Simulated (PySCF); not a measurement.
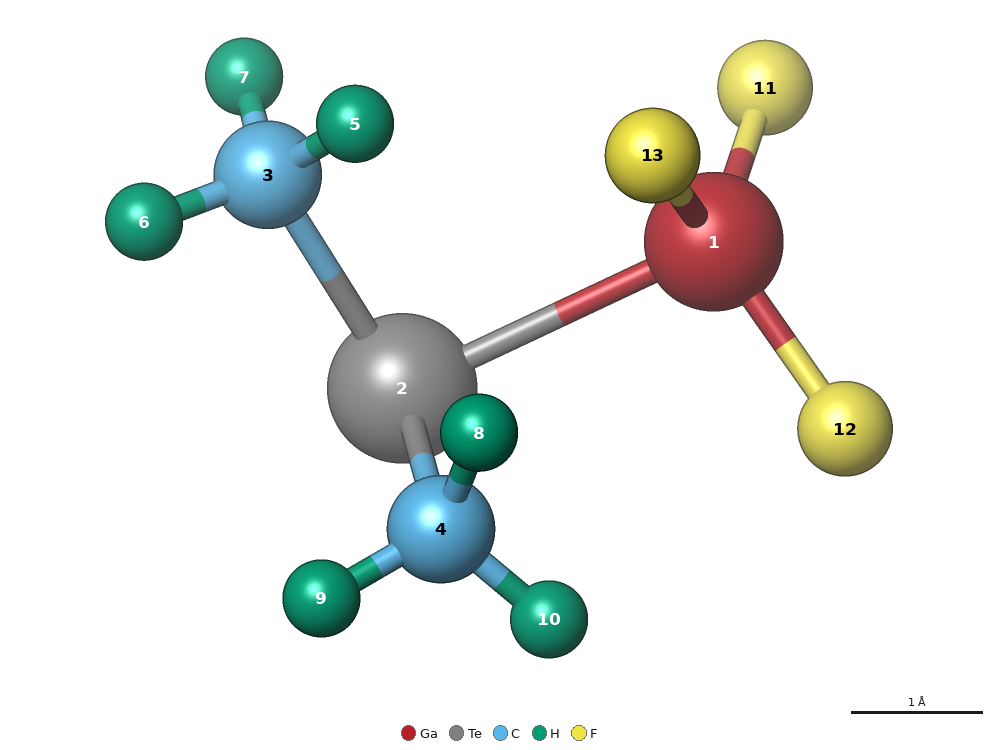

Orthographic view. Atoms fade into the background with distance from the viewer. Computed geometry: PBE0-D3(BJ)/def2-SVP optimisation. No frequency run is at hand to confirm it as a minimum.

Write a Z-matrix (Å, degrees) in the order of the atom numbers, with these reference atoms: 2 to 1; 3 to 2, 1; 4 to 2, 3, 1; 5 to 3, 2, 4; 6 to 3, 5, 2; 7 to 3, 6, 5; 8 to 4, 2, 3; 9 to 4, 8, 2; 10 to 4, 9, 8; 11 to 1, 2, 3; 12 to 1, 11, 2; 13 to 1, 11, 12.

```
Ga 
Te   1   2.693
C    2   2.147   1    91.7
C    2   2.149   3    95.0   1    86.1
H    3   1.098   2   106.3   4    56.2
H    3   1.097   5   112.5   2   119.3
H    3   1.098   6   110.4   5  -124.3
H    4   1.097   2   106.5   3   -42.3
H    4   1.096   8   112.5   2  -120.3
H    4   1.097   9   111.6   8   123.9
F    1   1.752   2   110.7   3   -82.8
F    1   1.761  11   118.1   2   114.8
F    1   1.776  11   115.6  12   138.8
```

Time and hardware: the PBE0-D3(BJ)/def2-SVP geometry optimisation behind this (13 atoms in its input) needed 9.2 min of wall time on one thread of Intel Xeon at 2.5 GHz, with a peak memory of 0.68 GiB. The host was shared, so the time is rough.
